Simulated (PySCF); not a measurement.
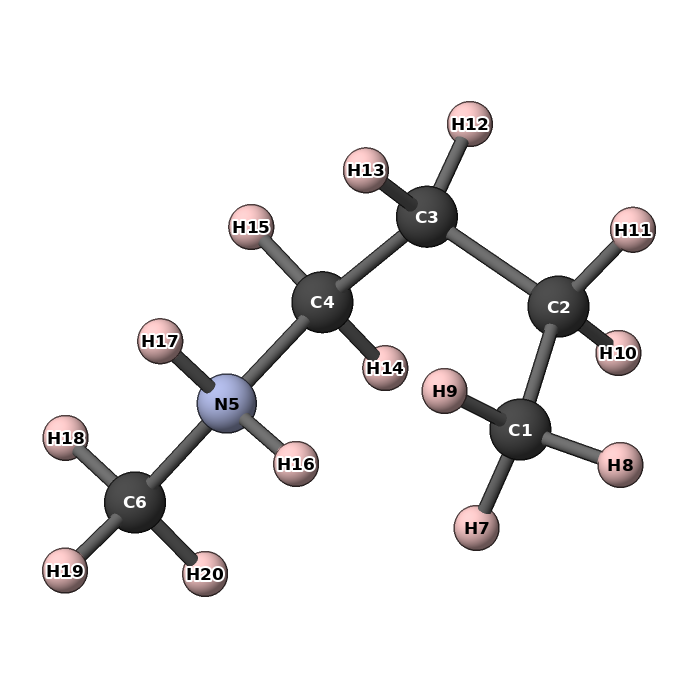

The questions are on IAO charges. State: charge +1, singlet. The computed structure is the end point of a GFN2-xTB optimisation. No frequency run is at hand to confirm it as a minimum. Properties computed with PBE0/pcSseg-1, gas phase (PySCF 2.14.0).

Which atom carries the highest charge (most positive or least negative)?

Answer. H17 (0.32 e).

And the lowest?

Answer. C1 (−0.43 e).

Give the IAO charges atom by atom.

| atom | value (e) |
| --- | --- |
| C1 | −0.43 |
| C2 | −0.26 |
| C3 | −0.27 |
| C4 | −0.17 |
| N5 | −0.17 |
| C6 | −0.33 |
| H7 | 0.12 |
| H8 | 0.18 |
| H9 | 0.14 |
| H10 | 0.15 |
| H11 | 0.17 |
| H12 | 0.18 |
| H13 | 0.14 |
| H14 | 0.17 |
| H15 | 0.18 |
| H16 | 0.31 |
| H17 | 0.32 |
| H18 | 0.19 |
| H19 | 0.19 |
| H20 | 0.19 |

The PBE0/pcSseg-1 NMR shielding run behind this (20 atoms in its input) took 20 s (wall time) on one thread of Arm Neoverse V1, with a peak memory of 0.88 GiB. The host was shared with other jobs, which can slow a run.
